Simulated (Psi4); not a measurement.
# C₂H₅AlBN (charge −1): single-point calculation

The run: single-point calculation of C₂H₅AlBN, charge −1, multiplicity 2. Method and program: MP2/def2-SVPD, UHF (Psi4 1.11).

The geometry was optimised with mp2/def2-SVPD.

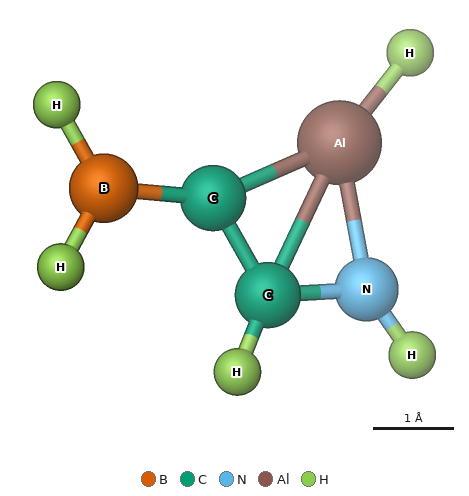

Fig. 1: The input geometry (ball-and-stick view, seen at a tilt). Sticks mark near contacts.

Summary

```tsv
quantity	value
outcome	converged
total energy	−400.066971 hartree
SCF energy	−399.450777 hartree
MP2 energy	−400.066971 hartree
correlation energy	−0.616195 hartree
basis functions	144
⟨S²⟩	0.827
hardware	1 thread of Intel Xeon @ 2.90GHz (Ice Lake), 64 GiB of memory available, shared host
wall time	5.1 s
peak memory	0.28 GiB
```

Further notes kept with the run: unbound anion.

Input (calc.dat)
```
memory 1600 MB

molecule geom {
  -1 2
  B     -1.275293     0.577914    -1.430695
  C     -0.142864     0.247555    -0.487633
  C     -0.330610    -0.473140     0.701347
  N      0.811064    -0.683074     1.437613
  Al     1.712156     0.268779     0.081813
  H     -2.397306     0.209011    -1.155887
  H     -1.111772     1.198680    -2.452738
  H     -1.297201    -0.861146     1.058433
  H      0.779606    -1.192788     2.310973
  H      3.233770     0.636757    -0.059312
  symmetry c1
}

set {
  basis def2-SVPD
  reference uhf
  num_frozen_docc 9
}

E = energy('mp2')
print_variables()
```

Run as:
```bash
psi4 calc.dat calc.out -n 1
```

Output
```
Psi4 1.11 release

    SCF Algorithm Type (re)set to DF.

   => Loading Basis Set <=

    Name: DEF2-SVPD
    Role: ORBITAL
    Keyword: BASIS

         ---------------------------------------------------------
                                   SCF
                              UHF Reference
                        1 Threads,   1525 MiB Core
         ---------------------------------------------------------

  ==> Geometry <==

    Molecular point group: c1
    Full point group: C1

    Geometry (in Angstrom), charge = -1, multiplicity = 2:

       Center              X                  Y                   Z               Mass
    ------------   -----------------  -----------------  -----------------  -----------------
         B           -1.732305415544     0.561466553485    -1.539924326211    11.009305360000
         C           -0.599876415544     0.231107553485    -0.596862326211    12.000000000000
         C           -0.787622415544    -0.489587446515     0.592117673789    12.000000000000
         N            0.354051584456    -0.699521446515     1.328383673789    14.003074004430
         AL           1.255143584456     0.252331553485    -0.027416326211    26.981538530000
         H           -2.854318415544     0.192563553485    -1.265116326211     1.007825032230
         H           -1.568784415544     1.182232553485    -2.561967326211     1.007825032230
         H           -1.754213415544    -0.877593446515     0.949203673789     1.007825032230
         H            0.322593584456    -1.209235446515     2.201743673789     1.007825032230
         H            2.776757584456     0.620309553485    -0.168541326211     1.007825032230

  Running in c1 symmetry.

  Rotational constants: A =      0.26428  B =      0.12045  C =      0.08274 [cm^-1]
  Rotational constants: A =   7922.76529  B =   3611.06052  C =   2480.49398 [MHz]
  Nuclear repulsion =  177.715594805099812

  Charge       = -1
  Multiplicity = 2
  Electrons    = 43
  Nalpha       = 22
  Nbeta        = 21

  ==> Algorithm <==

  SCF Algorithm Type is DF.
  DIIS enabled.
  MOM disabled.
  Fractional occupation disabled.
  Guess Type is SAD.
  Energy threshold   = 1.00e-08
  Density threshold  = 1.00e-08
  Integral threshold = 1.00e-12

  ==> Primary Basis <==

  Basis Set: DEF2-SVPD
    Blend: DEF2-SVPD
    Number of shells: 62
    Number of basis functions: 144
    Number of Cartesian functions: 154
    Spherical Harmonics?: true
    Max angular momentum: 2

   => Loading Basis Set <=

    Name: (DEF2-SVPD AUX)
    Role: JKFIT
    Keyword: DF_BASIS_SCF

  ==> Integral Setup <==

  DFHelper Memory: AOs need 0.086 GiB; user supplied 1.118 GiB.
  SCF_SUBTYPE=INCORE selected. In-core MEM_DF algorithm will be used.
  Using in-core AOs.

  ==> MemDFJK: Density-Fitted J/K Matrices <==

    J tasked:                   Yes
    K tasked:                   Yes
    wK tasked:                   No
    Memory [MiB]:              1144
    Algorithm:                 Core
    Schwarz Cutoff:           1E-12
    Mask sparsity (%):       1.3600
    Fitting Condition:        1E-10

   => Auxiliary Basis Set <=

  Basis Set: (DEF2-SVPD AUX)
    Blend: DEF2-UNIVERSAL-JKFIT
    Number of shells: 168
    Number of basis functions: 520
    Number of Cartesian functions: 615
    Spherical Harmonics?: true
    Max angular momentum: 4

  Minimum eigenvalue in the overlap matrix is 9.4753001195E-05.
  Reciprocal condition number of the overlap matrix is 9.4511737194E-06.
    Using symmetric orthogonalization.

  ==> Pre-Iterations <==

  SCF Guess: Superposition of Atomic Densities via on-the-fly atomic UHF (no occupation information).

   -------------------------
    Irrep   Nso     Nmo
   -------------------------
     A        144     144
   -------------------------
    Total     144     144
   -------------------------

  ==> Iterations <==

                           Total Energy        Delta E     RMS |[F,P]|

   @DF-UHF iter SAD:  -398.45773459088673   -3.98458e+02   0.00000e+00
   @DF-UHF iter   1:  -399.15245803216351   -6.94723e-01   4.38665e-03 DIIS/ADIIS
   @DF-UHF iter   2:  -399.31131276017300   -1.58855e-01   3.14410e-03 DIIS/ADIIS
   @DF-UHF iter   3:  -399.43141782239320   -1.20105e-01   4.21138e-04 DIIS/ADIIS
   @DF-UHF iter   4:  -399.43744285240706   -6.02503e-03   2.24492e-04 DIIS/ADIIS
   @DF-UHF iter   5:  -399.43981720299041   -2.37435e-03   1.40850e-04 DIIS/ADIIS
   @DF-UHF iter   6:  -399.44198005503051   -2.16285e-03   9.88153e-05 DIIS
   @DF-UHF iter   7:  -399.44344387954897   -1.46382e-03   8.37975e-05 DIIS
   @DF-UHF iter   8:  -399.44458505623118   -1.14118e-03   8.19321e-05 DIIS
   @DF-UHF iter   9:  -399.44559817439057   -1.01312e-03   7.84533e-05 DIIS
   @DF-UHF iter  10:  -399.44747591727781   -1.87774e-03   7.02031e-05 DIIS
   @DF-UHF iter  11:  -399.44977497319877   -2.29906e-03   4.96272e-05 DIIS
   @DF-UHF iter  12:  -399.45047150259751   -6.96529e-04   3.30037e-05 DIIS
   @DF-UHF iter  13:  -399.45073031316349   -2.58811e-04   2.82017e-05 DIIS
   @DF-UHF iter  14:  -399.45063358414808    9.67290e-05   3.45862e-05 DIIS
   @DF-UHF iter  15:  -399.45077022183267   -1.36638e-04   8.67264e-06 DIIS
   @DF-UHF iter  16:  -399.45077404506355   -3.82323e-06   3.10428e-06 DIIS
   @DF-UHF iter  17:  -399.45077509702600   -1.05196e-06   2.16911e-06 DIIS
   @DF-UHF iter  18:  -399.45077573644460   -6.39419e-07   1.70646e-06 DIIS
   @DF-UHF iter  19:  -399.45077626506026   -5.28616e-07   1.19995e-06 DIIS
   @DF-UHF iter  20:  -399.45077654242533   -2.77365e-07   7.28796e-07 DIIS
   @DF-UHF iter  21:  -399.45077664936287   -1.06938e-07   4.40637e-07 DIIS
   @DF-UHF iter  22:  -399.45077667582996   -2.64671e-08   2.32836e-07 DIIS
   @DF-UHF iter  23:  -399.45077668107535   -5.24540e-09   1.30239e-07 DIIS
   @DF-UHF iter  24:  -399.45077668269937   -1.62402e-09   5.45887e-08 DIIS
   @DF-UHF iter  25:  -399.45077668289616   -1.96792e-10   2.34822e-08 DIIS
   @DF-UHF iter  26:  -399.45077668293817   -4.20073e-11   1.13386e-08 DIIS
   @DF-UHF iter  27:  -399.45077668295232   -1.41540e-11   3.75523e-09 DIIS
  Energy and wave function converged.

  ==> Post-Iterations <==

   @Spin Contamination Metric:   7.655847203E-02
   @S^2 Expected:                7.500000000E-01
   @S^2 Observed:                8.265584720E-01
   @S   Expected:                5.000000000E-01
   @S   Observed:                5.000000000E-01

    Orbital Energies [Eh]
    ---------------------

    Alpha Occupied:

       1A    -58.246842     2A    -15.385132     3A    -11.120488
       4A    -10.994050     5A     -7.414523     6A     -4.677433
       7A     -2.999786     8A     -2.995091     9A     -2.993074
      10A     -1.020744    11A     -0.777044    12A     -0.579218
      13A     -0.556596    14A     -0.460825    15A     -0.359194
      16A     -0.344367    17A     -0.341361    18A     -0.303868
      19A     -0.285247    20A     -0.189371    21A     -0.123265
      22A      0.009517

    Alpha Virtual:

      23A      0.184937    24A      0.205591    25A      0.233381
      26A      0.235823    27A      0.244712    28A      0.257448
      29A      0.286627    30A      0.309991    31A      0.311406
      32A      0.326447    33A      0.329639    34A      0.334485
      35A      0.337647    36A      0.359042    37A      0.378298
      38A      0.379895    39A      0.389492    40A      0.396922
      41A      0.408629    42A      0.421544    43A      0.451439
      44A      0.454973    45A      0.476328    46A      0.502915
      47A      0.512210    48A      0.516243    49A      0.534547
      50A      0.537233    51A      0.552625    52A      0.567951
      53A      0.576177    54A      0.586831    55A      0.608328
      56A      0.612538    57A      0.622234    58A      0.627580
      59A      0.641804    60A      0.645256    61A      0.649240
      62A      0.654512    63A      0.655559    64A      0.676350
      65A      0.689837    66A      0.706368    67A      0.708603
      68A      0.717820    69A      0.737811    70A      0.762488
      71A      0.768179    72A      0.771684    73A      0.788453
      74A      0.800860    75A      0.829332    76A      0.844434
      77A      0.880301    78A      0.922717    79A      0.923122
      80A      0.962580    81A      0.974071    82A      0.987426
      83A      1.017070    84A      1.042330    85A      1.052238
      86A      1.115224    87A      1.123612    88A      1.136174
      89A      1.144851    90A      1.191921    91A      1.235465
      92A      1.283292    93A      1.319390    94A      1.356526
      95A      1.364318    96A      1.368690    97A      1.412460
      98A      1.426885    99A      1.439857   100A      1.491874
     101A      1.542078   102A      1.575300   103A      1.596631
     104A      1.623194   105A      1.682627   106A      1.689977
     107A      1.725631   108A      1.781055   109A      1.921227
     110A      1.931878   111A      1.947203   112A      2.046682
     113A      2.061069   114A      2.112374   115A      2.130387
     116A      2.199363   117A      2.201686   118A      2.250964
     119A      2.272311   120A      2.286215   121A      2.297214
     122A      2.317635   123A      2.409840   124A      2.412676
     125A      2.470391   126A      2.475162   127A      2.606092
     128A      2.639745   129A      2.661371   130A      2.689526
     131A      2.719737   132A      2.852637   133A      2.893384
     134A      2.916992   135A      3.053254   136A      3.066374
     137A      3.113022   138A      3.158690   139A      3.251998
     140A      3.270083   141A      3.520654   142A      3.581906
     143A      3.805195   144A      4.073837

    Beta Occupied:

       1A    -58.243996     2A    -15.386374     3A    -11.111070
       4A    -11.000395     5A     -7.415049     6A     -4.673036
       7A     -2.992990     8A     -2.990579     9A     -2.988140
      10A     -1.013528    11A     -0.775629    12A     -0.577641
      13A     -0.552453    14A     -0.462178    15A     -0.360078
      16A     -0.334642    17A     -0.309356    18A     -0.306055
      19A     -0.286310    20A     -0.200972    21A     -0.138370

    Beta Virtual:

      22A      0.190934    23A      0.206521    24A      0.238554
      25A      0.253239    26A      0.258655    27A      0.266112
      28A      0.273973    29A      0.291025    30A      0.313185
      31A      0.326399    32A      0.334826    33A      0.335401
      34A      0.348165    35A      0.352013    36A      0.361137
      37A      0.392447    38A      0.395907    39A      0.401435
      40A      0.406918    41A      0.411954    42A      0.430662
      43A      0.454003    44A      0.458433    45A      0.480769
      46A      0.505233    47A      0.520042    48A      0.527027
      49A      0.537119    50A      0.554919    51A      0.556494
      52A      0.569281    53A      0.577210    54A      0.588160
      55A      0.613313    56A      0.617411    57A      0.623211
      58A      0.632650    59A      0.643820    60A      0.647190
      61A      0.650848    62A      0.656994    63A      0.666080
      64A      0.692930    65A      0.694763    66A      0.713108
      67A      0.720952    68A      0.723481    69A      0.742471
      70A      0.768727    71A      0.770169    72A      0.784775
      73A      0.790990    74A      0.805247    75A      0.836222
      76A      0.849097    77A      0.883831    78A      0.925610
      79A      0.932054    80A      0.977215    81A      0.978142
      82A      0.988814    83A      1.019731    84A      1.047069
      85A      1.061057    86A      1.117173    87A      1.138488
      88A      1.139484    89A      1.156661    90A      1.211818
      91A      1.234133    92A      1.286391    93A      1.321426
      94A      1.358903    95A      1.363909    96A      1.367960
      97A      1.413453    98A      1.429306    99A      1.439467
     100A      1.492636   101A      1.539402   102A      1.577188
     103A      1.595184   104A      1.624244   105A      1.685066
     106A      1.686143   107A      1.728186   108A      1.780531
     109A      1.928823   110A      1.932740   111A      1.947211
     112A      2.046620   113A      2.059143   114A      2.122321
     115A      2.129456   116A      2.197643   117A      2.197997
     118A      2.249378   119A      2.272194   120A      2.284177
     121A      2.294799   122A      2.316280   123A      2.410859
     124A      2.413905   125A      2.477413   126A      2.481868
     127A      2.599143   128A      2.638201   129A      2.658749
     130A      2.695428   131A      2.719295   132A      2.851956
     133A      2.896429   134A      2.915049   135A      3.051802
     136A      3.069786   137A      3.112084   138A      3.156255
     139A      3.257099   140A      3.270095   141A      3.521264
     142A      3.582947   143A      3.806304   144A      4.073829

    Final Occupation by Irrep:
              A
    DOCC [    21 ]
    SOCC [     1 ]
    NA   [    22 ]
    NB   [    21 ]

  @DF-UHF Final Energy:  -399.45077668295232

   => Energetics <=

    Nuclear Repulsion Energy =            177.7155948050998120
    One-Electron Energy =                -910.0558988317322928
    Two-Electron Energy =                 332.8895273436801290
    Total Energy =                       -399.4507766829523234

  UHF NO Occupations:
  HONO-2 :   20  A 1.9921943
  HONO-1 :   21  A 1.9718201
  HONO-0 :   22  A 1.0000000
  LUNO+0 :   23  A 0.0281799
  LUNO+1 :   24  A 0.0078057
  LUNO+2 :   25  A 0.0011984
  LUNO+3 :   26  A 0.0005462

Computation Completed

Properties will be evaluated at   0.000000,   0.000000,   0.000000 [a0]

Properties computed using the SCF density matrix

 Multipole Moments:

 ------------------------------------------------------------------------------------
     Multipole            Electronic (a.u.)      Nuclear  (a.u.)        Total (a.u.)
 ------------------------------------------------------------------------------------

 L = 1.  Multiply by 2.5417464519 to convert [e a0] to [Debye]
 Dipole X            :          1.6928999           -2.3985490           -0.7056491
 Dipole Y            :          0.0015851           -0.8534187           -0.8518337
 Dipole Z            :          0.5455112            0.6982657            1.2437769
 Magnitude           :                                                    1.6644946

 ------------------------------------------------------------------------------------

	total time  =          3 seconds =       0.05 minutes

  //>>>>>>>>>>>>>>>>>>>>>>>>>>>>>>>>>>>//
  //               DFMP2               //
  //<<<<<<<<<<<<<<<<<<<<<<<<<<<<<<<<<<<//

   => Loading Basis Set <=

    Name: (DEF2-SVPD AUX)
    Role: RIFIT
    Keyword: DF_BASIS_MP2

	 --------------------------------------------------------
	                          DF-MP2
	      2nd-Order Density-Fitted Moller-Plesset Theory
	              UMP2 Wavefunction,   1 Threads

	 --------------------------------------------------------

	 --------------------------------------------------------
	                 NBF =   144, NAUX =   449
	 --------------------------------------------------------
	   CLASS    FOCC     OCC    AOCC    AVIR     VIR    FVIR
	   ALPHA       9      22      13     122     122       0
	    BETA       9      21      12     123     123       0
	 --------------------------------------------------------

	-----------------------------------------------------------
	 ==================> DF-MP2 Energies <====================
	-----------------------------------------------------------
	 Reference Energy          =    -399.4507766829523234 [Eh]
	 Singles Energy            =      -0.0000000000000000 [Eh]
	 Same-Spin Energy          =      -0.1541511685761976 [Eh]
	 Opposite-Spin Energy      =      -0.4620436290051649 [Eh]
	 Correlation Energy        =      -0.6161947975813625 [Eh]
	 Total Energy              =    -400.0669714805337094 [Eh]
	-----------------------------------------------------------
	 ================> DF-SCS-MP2 Energies <==================
	-----------------------------------------------------------
	 SCS Same-Spin Scale       =       0.3333333333333333 [-]
	 SCS Opposite-Spin Scale   =       1.2000000000000000 [-]
	 SCS Same-Spin Energy      =      -0.0513837228587325 [Eh]
	 SCS Opposite-Spin Energy  =      -0.5544523548061979 [Eh]
	 SCS Correlation Energy    =      -0.6058360776649304 [Eh]
	 SCS Total Energy          =    -400.0566127606172699 [Eh]
	-----------------------------------------------------------

	total time  =          1 seconds =       0.02 minutes

  Variable Map:
  ----------------------------------------------------------------------------
  "CURRENT CORRELATION ENERGY"           =>      -0.616194797581
  "CURRENT ENERGY"                       =>    -400.066971480534
  "CURRENT REFERENCE ENERGY"             =>    -399.450776682952
  "CUSTOM SCS-MP2 CORRELATION ENERGY"    =>      -0.605836077665
  "CUSTOM SCS-MP2 TOTAL ENERGY"          =>    -400.056612760617
  "DD SOLVATION ENERGY"                  =>       0.000000000000
  "HF KINETIC ENERGY"                    =>     398.441863834940
  "HF POTENTIAL ENERGY"                  =>    -797.892640517892
  "HF TOTAL ENERGY"                      =>    -399.450776682952
  "HF VIRIAL RATIO"                      =>       2.002532145689
  "MP2 CORRELATION ENERGY"               =>      -0.616194797581
  "MP2 DOUBLES ENERGY"                   =>      -0.616194797581
  "MP2 OPPOSITE-SPIN CORRELATION ENERGY" =>      -0.462043629005
  "MP2 SAME-SPIN CORRELATION ENERGY"     =>      -0.154151168576
  "MP2 SINGLES ENERGY"                   =>      -0.000000000000
  "MP2 TOTAL ENERGY"                     =>    -400.066971480534
  "NUCLEAR REPULSION ENERGY"             =>     177.715594805100
  "ONE-ELECTRON ENERGY"                  =>    -910.055898831732
  "PCM POLARIZATION ENERGY"              =>       0.000000000000
  "PE ENERGY"                            =>       0.000000000000
  "SCF ITERATION ENERGY"                 =>    -399.450776682952
  "SCF ITERATIONS"                       =>      27.000000000000
  "SCF TOTAL ENERGY"                     =>    -399.450776682952
  "SCS-MP2 CORRELATION ENERGY"           =>      -0.605836077665
  "SCS-MP2 TOTAL ENERGY"                 =>    -400.056612760617
  "TWO-ELECTRON ENERGY"                  =>     332.889527343680

  Array Variable Map:
  ----------------------------------------------------------------------------
  "CURRENT DIPOLE"                       =>      -0.705649076692 ... 1.243776878158 1 by 3
  "SCF DIPOLE"                           =>      -0.705649076692 ... 1.243776878158 1 by 3
  "SCF TOTAL ENERGIES"                   =>    -398.457734590887 ... -399.450776682952 1 by 28

    Psi4 run time: 0:00:03.95
```
